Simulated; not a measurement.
## Electronic structure of CH2ClF3Si (SMILES FC[Si](F)(F)Cl) in real space

```yaml
atoms:
  - { symbol: C, position_ang: [0.7204, 0.1857, 0.0118] }
  - { symbol: Cl, position_ang: [-1.6248, -0.2178, -2.2010] }
  - { symbol: F, position_ang: [0.3441, 1.5114, 0.1400] }
  - { symbol: F, position_ang: [0.7202, -1.9921, -1.7634] }
  - { symbol: F, position_ang: [1.2197, 0.3255, -2.8085] }
  - { symbol: Si, position_ang: [0.3256, -0.4311, -1.7083] }
  - { symbol: H, position_ang: [0.1900, -0.4112, 0.7662] }
  - { symbol: H, position_ang: [1.7993, 0.1002, 0.2028] }
```

Geometry: PBE0-D3(BJ)/pcseg-1.

All numbers below come from isolated molecule in a Gaussian basis; Kohn-Sham density functional theory, functional PBE0.

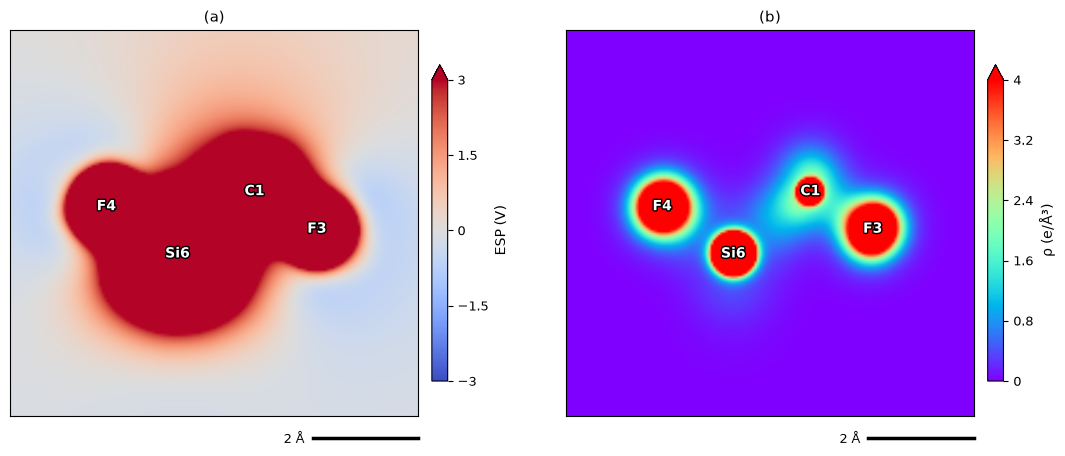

Figure 1. (a) electrostatic potential; (b) electron density on the plane of atoms C1, Si6 and F4.

### What do the fields say about this system?

The plane passes through C, F and Si nuclei.
C–F (1.38 Å): ρ is about 2 e/Å³ halfway, with its minimum of 1.6 e/Å³ about 0.5 Å from C.
Si–F (1.61 Å): the density is about 1 e/Å³ at the midpoint.
C–Si (1.87 Å): ρ is about 1 e/Å³ halfway.
In this plane, outside the dense part of the molecule, the potential is most negative (−0.7 V) near F3.

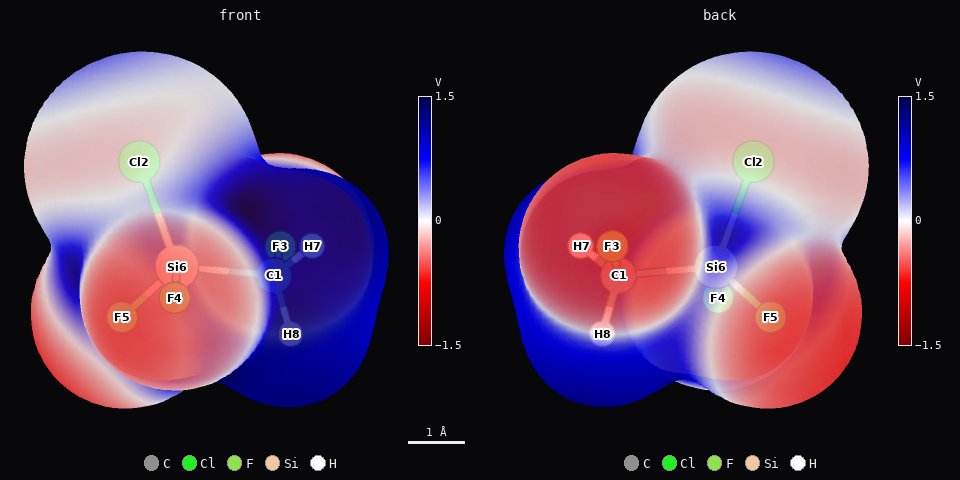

Figure 2. The molecular electrostatic potential painted on the density surface at 0.001 e/bohr³, seen from the front and from behind; red is negative and blue positive.

### Which sites attract a positive test charge, and which a negative one?

A positive charge is drawn to the negative regions and a negative charge to the positive ones. The most negative region (about −0.6 V) lies over F3 and F5, the most positive (about +1.4 V) over Si6. Cl2 shows a σ-hole: about +0.4 V at the tip opposite its bond, against about −0.1 V on its flanks.

### How polar is the molecule by this calculation?

Its dipole moment is 1.77 D.

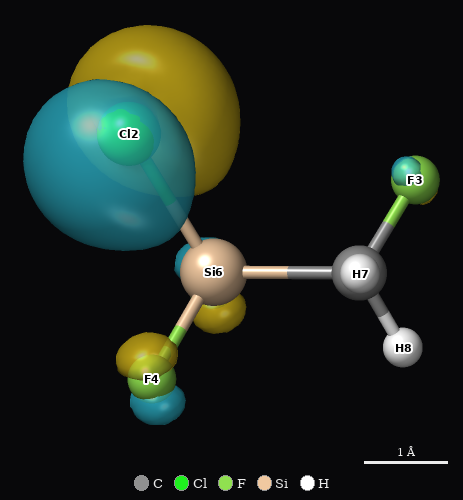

Figure 3. The HOMO−1 at ±0.15 Å⁻³ᐟ² (yellow and cyan are the two phases), seen at a tilt.

### Describe this orbital and give its energy.

It lies mainly on Cl2 (about 85 %); largely a lone pair of Cl2. Its energy is −10.25 eV.

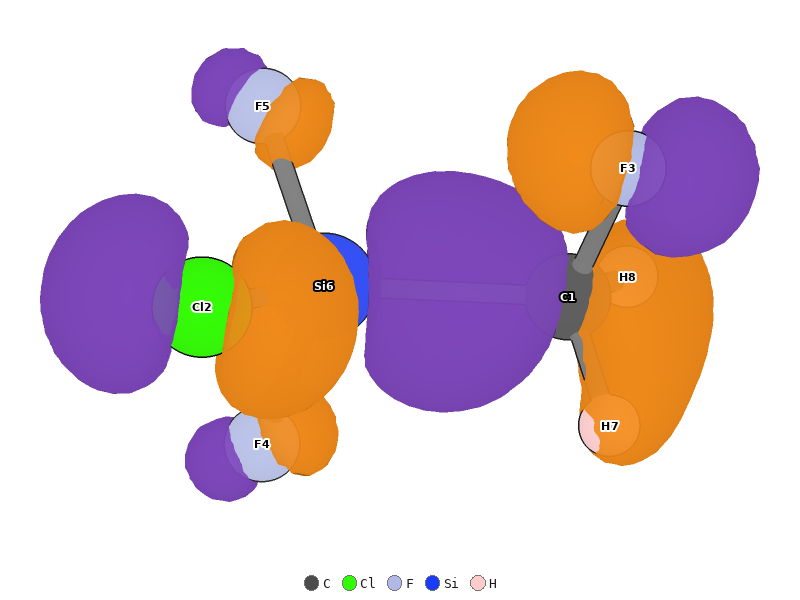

Figure 4. The HOMO at ±0.15 Å⁻³ᐟ² (orange and purple are the two phases), seen from one side.

### What is the character of this orbital?

It lies mainly on C1 (about 25 %), F3 (about 25 %), Cl2 (about 25 %) and Si6 (about 15 %). Its energy is −9.71 eV.

Timing: the run behind this (8 atoms in its input) needed 3.3 s of wall time on 2 threads of Intel Xeon 6975P-C (Granite Rapids). Launch command: `dft run input.yaml --threads 2 --pin off --max-ram 4350MiB --events-out events.jsonl --progress --plain --runs-dir runs`. The host was shared with other jobs. The program was a development build.
